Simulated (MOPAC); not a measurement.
# PM6-D3H4X run of C2H9ClFNSi2 (SMILES CN([SiH2]Cl)[SiH](C)F)

What is the vertical ionisation energy of C2H9ClFNSi2 at PM6-D3H4X? 

The calculation is run with MOPAC 23.2.5.

23 further runs of the same task are left out: 2 that didn't finish, 21 set aside as unsound or not needed.

## (1) The structure to begin with

The species is C2H9ClFNSi2 (16 atoms), meant as a singlet with charge 0. SMILES: `CN([SiH2]Cl)[SiH](C)F`. The shape was relaxed beforehand at PM6-D3H4X. This is one conformer, not always the lowest.

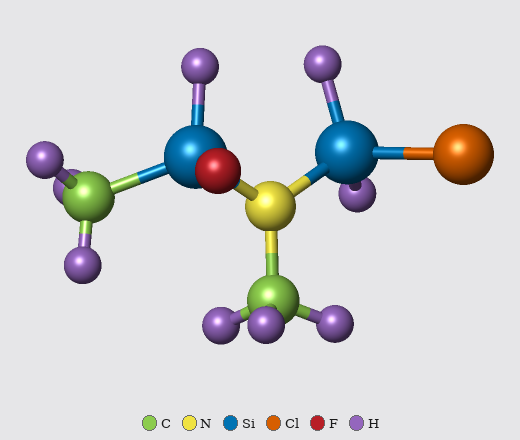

The structure, seen from a chosen angle (carbon green, nitrogen yellow, silicon blue, chlorine orange, fluorine red, hydrogen purple).

## (2) Vibrational wavenumbers at PM6-D3H4X

The input, input.mop:

```
THERMO(200,600,200) FORCE PM6-D3H4X THREADS=1 AUX(PRECISION=6)
C2H9ClFNSi2

C -0.616771 1 -1.165043 1 1.041897 1
N 0.387130 1 -0.315841 1 0.318438 1
Si 2.050018 1 -0.834588 1 0.298723 1
Cl 3.007779 1 -0.596649 1 2.098271 1
Si -0.156800 1 1.215584 1 -0.336342 1
C -1.666372 1 1.059391 1 -1.380435 1
F -0.519217 1 2.223155 1 0.843356 1
H -1.261728 1 -0.527178 1 1.704379 1
H -0.100342 1 -1.924409 1 1.689705 1
H -1.258057 1 -1.699826 1 0.292162 1
H 2.084555 1 -2.268420 1 0.019401 1
H 2.799450 1 -0.077533 1 -0.702242 1
H 0.930427 1 1.849621 1 -1.053629 1
H -1.907852 1 2.072475 1 -1.796028 1
H -2.545881 1 0.679840 1 -0.810958 1
H -1.428989 1 0.354665 1 -2.218021 1
```

Run with:

```
$ mopac input.mop
```

input.out:

```text
MOPAC v23.2.5
PM6-D3H4X CALCULATION RESULTS
[...]
           Empirical Formula: C2 H9 N Si2 Cl F  =    16 atoms
      MOLECULAR POINT GROUP   :   C1
[...]
 DIPOLE           X         Y         Z       TOTAL
 POINT-CHG.    -0.178    -0.167     3.968     3.975
 HYBRID        -1.446    -0.834    -1.108     2.004
 SUM           -1.624    -1.001     2.859     3.437
          GRADIENT NORM =   0.01843
[...]
          ZERO POINT ENERGY      64.932 KCAL/MOL
[...]
 FREQUENCY            13.65         Si 5 -- C  6         +17.9% (999.0%)      0.8%
[...]
 FREQUENCY            34.77         C  1 -- Si 3         +13.2% (999.0%)      1.0%
[...]
 FREQUENCY          2647.30         C  6 -- H 14         +60.9% ( 80.8%)     99.2%
[...]
 FREQUENCY          2656.11         C  6 -- H 15         +56.7% ( 78.0%)     99.2%
[...]
 FREQUENCY          2808.58         C  1 -- H 10         +32.1% ( 53.4%)     97.6%
[...]
 FREQUENCY          2812.11         C  6 -- H 15         +38.2% ( 58.3%)     98.7%
[...]
   TEMP. (K)   PARTITION FUNCTION   H.O.F.    ENTHALPY  HEAT CAPACITY ENTROPY
                                   KCAL/MOL   CAL/MOLE    CAL/K/MOL  CAL/K/MOL
 298.00  VIB.     0.3463D+05                  5394.8091    32.2781    38.8748
         ROT.     0.7558D+06                   888.2803     2.9808    29.8786
         INT.     0.2618D+11                  6283.0894    35.2589    68.7535
         TRA.     0.1915D+28                  1480.4672     4.9680    41.0740
         TOT.                     -172.490    7763.5566    40.2269   109.8275
 200.00  VIB.     0.1526D+04                  2655.9244    23.5081    27.8462
         ROT.     0.4155D+06                   596.1613     2.9808    28.6899
[...]
           FORCE CONSTANT IN CARTESIAN COORDINATES (Millidynes/A)
    ATOM   CHEMICAL       X               Y               Z
   NUMBER   SYMBOL  FORCE CONSTANT  FORCE CONSTANT  FORCE CONSTANT
      1       C        6.733487        6.091697        5.909223
      2       N        7.480257        6.366872        1.467380
      3      Si        4.947652        5.743785        3.756965
      4      Cl        0.152873        0.652911        1.786083
      5      Si        5.453370        6.684942        5.698342
      6       C        5.670731        5.662801        5.592825
      7       F        0.363130        0.846981        2.976985
      8       H        1.242962        2.012053        2.231489
      9       H        1.267509        3.445288        0.754840
     10       H        1.184466        0.881739        3.421395
[...]
 * JOB ENDED NORMALLY *
[...]
```

It took 0.58 s on 1 thread of Intel Xeon 6975P-C (Granite Rapids), shared host.

## (3) The doublet cation: a single-point energy at PM6-D3H4X

The input, run.mop:

```
charge=1 disp uhf doublet 1scf pm6-d3h4x threads=1 aux(precision=6)
C2H9ClFNSi2 charge 1

C     -0.616771 1    -1.165043 1     1.041897 1
N      0.387130 1    -0.315841 1     0.318438 1
Si     2.050018 1    -0.834588 1     0.298723 1
Cl     3.007779 1    -0.596649 1     2.098271 1
Si    -0.156800 1     1.215584 1    -0.336342 1
C     -1.666372 1     1.059391 1    -1.380435 1
F     -0.519217 1     2.223155 1     0.843356 1
H     -1.261728 1    -0.527178 1     1.704379 1
H     -0.100342 1    -1.924409 1     1.689705 1
H     -1.258057 1    -1.699826 1     0.292162 1
H      2.084555 1    -2.268420 1     0.019401 1
H      2.799450 1    -0.077533 1    -0.702242 1
H      0.930427 1     1.849621 1    -1.053629 1
H     -1.907852 1     2.072475 1    -1.796028 1
H     -2.545881 1     0.679840 1    -0.810958 1
H     -1.428989 1     0.354665 1    -2.218021 1
```

Run with:

```
$ mopac run.mop
```

run.out, shortened:

```text
MOPAC v23.2.5
PM6-D3H4X CALCULATION RESULTS
[...]
           Empirical Formula: C2 H9 N Si2 Cl F  =    16 atoms
      MOLECULAR POINT GROUP   :   C1
[...]
     SCF FIELD WAS ACHIEVED
[...]
                              SUM =         38.98131 KCAL/MOL = FINAL HEAT OF FORMATION
          TOTAL ENERGY            =      -1414.62346 EV
          ELECTRONIC ENERGY       =      -5213.92082 EV
          CORE-CORE REPULSION     =       3799.29736 EV
          COSMO AREA              =        179.40 SQUARE ANGSTROMS
          COSMO VOLUME            =        188.35 CUBIC ANGSTROMS
          IONIZATION POTENTIAL    =         14.690676 EV
          ALPHA SOMO LUMO (EV)    =        -14.695 -4.826
          BETA  SOMO LUMO (EV)    =        -14.691 -8.415
          NO. OF ALPHA ELECTRONS  =         22
          NO. OF BETA  ELECTRONS  =         21
          MOLECULAR WEIGHT        =        157.7222         POINT GROUP:  C1
[...]
                             CARTESIAN COORDINATES
   1    C       -0.616771000    -1.165043000     1.041897000
[...]
              NET ATOMIC CHARGES AND DIPOLE CONTRIBUTIONS
  ATOM NO.   TYPE          CHARGE      No. of ELECS.   s-Pop       p-Pop       d-Pop
    1          C          -0.357510        4.3575     1.11341     3.24410
    2          N          -0.186166        5.1862     1.56360     3.62257
    3         Si           0.605361        3.3946     1.12483     1.48933     0.78047
    4         Cl          -0.134487        7.1345     1.99465     5.13740     0.00244
    5         Si           0.795609        3.2044     1.04313     1.17563     0.98563
    6          C          -0.756187        4.7562     1.09150     3.66468
    7          F          -0.299521        7.2995     1.93184     5.36768
    8          H           0.229919        0.7701     0.77008
    9          H           0.212962        0.7870     0.78704
   10          H           0.240976        0.7590     0.75902
   11          H          -0.015459        1.0155     1.01546
   12          H          -0.011356        1.0114     1.01136
[...]
 DIPOLE           X         Y         Z       TOTAL
 POINT-CHG.    -2.079    -3.615    -3.879     5.695
 HYBRID        -1.408     0.031     1.290     1.909
 SUM           -3.487    -3.584    -2.590     5.631
[...]
 * JOB ENDED NORMALLY *
[...]
```

It took 0.06 s on 1 thread of Intel Xeon 6975P-C (Granite Rapids), shared host.

## (4) Summary of results

At PM6-D3H4X:

| quantity | value |
| --- | --- |
| run 2, PM6-D3H4X: heat of formation | -172.5 kcal/mol |
| run 2, PM6-D3H4X: lowest harmonic wavenumber | 14 cm⁻¹ |
| run 2, PM6-D3H4X: highest harmonic wavenumber | 2812 cm⁻¹ |
| run 2, PM6-D3H4X: zero-point energy | 271.7 kJ/mol |
| doublet cation: total energy | -51.98645 Eh |
| doublet cation: HOMO energy (over α and β) | -14.69 eV |
| doublet cation: LUMO energy (over α and β) | -8.41 eV |
| doublet cation: dispersion energy | -9.48 kJ/mol |
| doublet cation: heat of formation | 39.0 kcal/mol |
| doublet cation: ⟨S²⟩ | 0.760 |
| vertical ionisation energy (to the doublet cation) | 9.170 eV |

The vertical ionisation energy comes to 9.17 eV (885 kJ/mol). All 42 modes (run 2, PM6-D3H4X) are real, though the softest (14 cm⁻¹) is within numerical noise.
